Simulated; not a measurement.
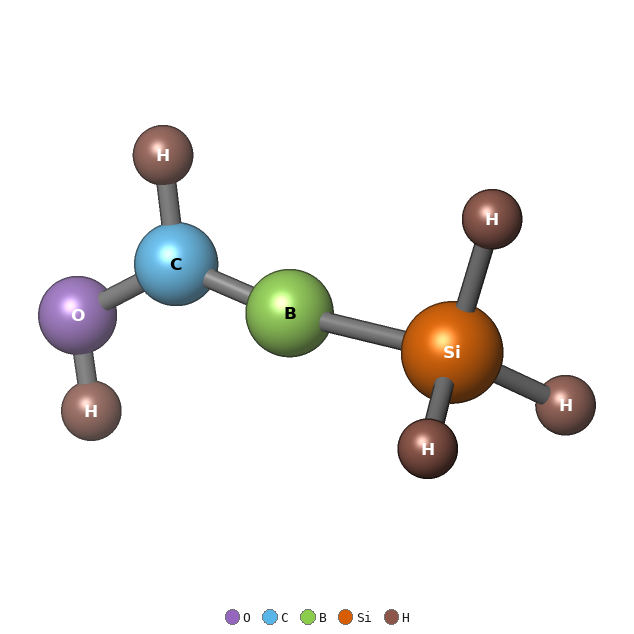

Computed geometry: PBE0-D4/def2-TZVP optimisation. No frequency run is at hand to confirm it as a minimum. Method: RKS PBE-D4/def2-TZVPP.

**What is the dispersion correction?**

−14.6 kJ/mol.

Run time: a run of the PBE-D4/def2-TZVPP calculation behind this (9 atoms in its input) took 2.1 s on 2 threads of Arm Neoverse V2. The host was shared with other jobs. The program was a development build.
